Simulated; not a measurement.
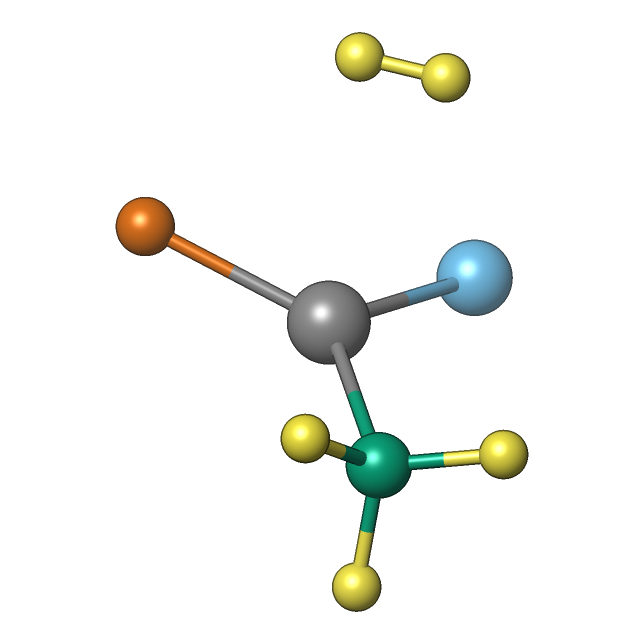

Ball-and-stick drawing of a structure. Colours: gallium grey, fluorine orange, carbon teal, chlorine blue, hydrogen yellow.

The computed structure is the end point of a PBE0-D4/def2-TZVP optimisation.

Identify the structure.

The species is CH₅ClFGa. Judged by distances it falls into 2 fragments: CH3ClFGa, H2. The point group is C1. Coordination: 1 Ga trigonal planar; 1 C tetrahedral.

Run time: the PBE0-D4/def2-TZVP run behind this (9 atoms in its input) took 52 s on 4 threads of Arm Neoverse V2. The host was shared, and the program was a development build.
